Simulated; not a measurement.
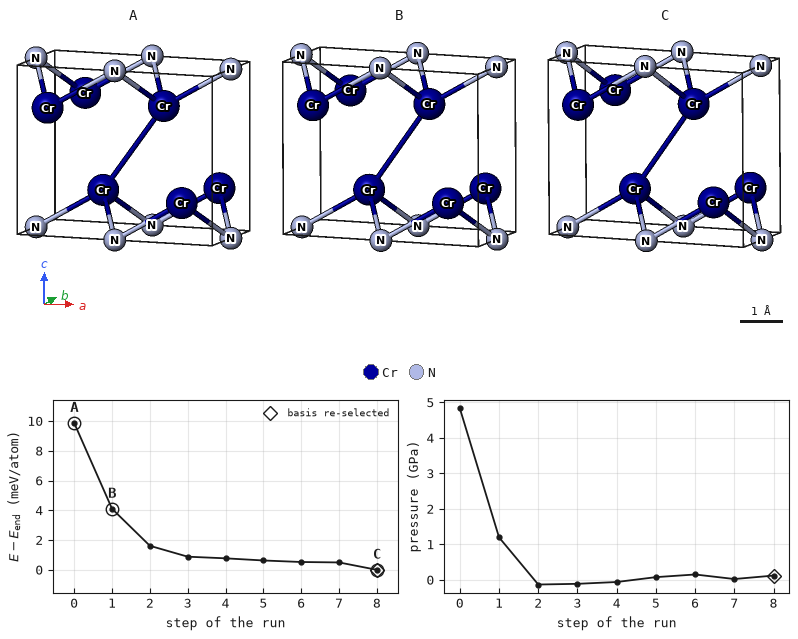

Frames of a relaxation of solid Cr₂N (a generated structure, set up in C2/m) (coarse preliminary run), marked on the history of the run. A ball-and-stick model of the conventional cell (2 times the calculation's cell), seen slightly off an axis. Lengths and directions refer to the drawn axes.

Method: DFT PBE, scalar-relativistic, plane waves, PAW. Set-up: plane-wave cutoff 420 eV; k-point mesh 6 × 6 × 4; occupations gaussian; smearing width 0.1 eV; no spin polarisation; cell and atoms relaxed; force threshold 0.04 eV/Å; at most 70 steps.

### What happens along the run?

After 7 accepted moves (8 points after the start) the energy has fallen by 9.9 meV per atom. Largest force component: 0.27 eV/Å at the start, 0.0095 eV/Å at the end. Pressure: 4.83 GPa at the start and 0.12 GPa at the end. The SCF was repeated once at an unchanged geometry on a basis and grid sized afresh for the cell, which shifted the energy by 0.5 meV per atom at most. The largest moves relative to the cell, 0.023 Å, are those of Cr atoms. N stays in place. Cell: a 4.904 → 4.889 Å (−0.3 %), b 2.909 → 2.861 Å (−1.6 %), c 4.083 → 4.207 Å (+3.0 %), β 90.9° → 91.8°. Volume +1.0 %. Near-neighbour distances that change, for instance: Cr–Cr 2.513 → 2.591 Å, Cr–Cr 2.609 → 2.667 Å, Cr–Cr 2.737 → 2.764 Å, Cr–N 1.942 → 1.961 Å. Bond angles that change, for instance: Cr–N–Cr 98.4° → 95.7°, Cr–N–Cr 81.6° → 84.3°. The space group stays C2/m (No. 12). From step 0 to 1: volume +1.5 %, energy −5.8 meV per atom. From step 1 to 8: Cr atoms move most (0.03 Å), volume −0.4 %, energy −4.1 meV per atom.

```csv
step,"E − E(0), meV/atom","largest force component, eV/Å","pressure, GPa","volume, Å³/atom",note
0,0.00,0.2729,4.83,9.706,
1,-5.77,0.3593,1.20,9.849,
2,-8.25,0.1742,-0.13,9.863,
3,-8.98,0.0316,-0.11,9.832,
4,-9.09,0.0314,-0.06,9.823,
5,-9.24,0.0282,0.08,9.809,
6,-9.34,0.0208,0.15,9.799,
7,-9.37,0.0097,0.02,9.806,
8,-9.87,0.0095,0.12,9.806,"same geometry, new basis"
```

Limits of the set-up: the k-point mesh is coarse for a cell with partly filled bands.

Timing: the PBE cell relaxation behind this (3 atoms in its input) took 16 s (wall time) on one thread of Intel Xeon at 2.7 GHz, with a peak memory of 0.36 GiB. Command: `dft run input.yaml --threads 1 --pin off --max-ram 2560MiB --backend cpu --events-out ev --progress --plain --runs-dir out`. The host was shared, so the time is rough. The program was a development build.
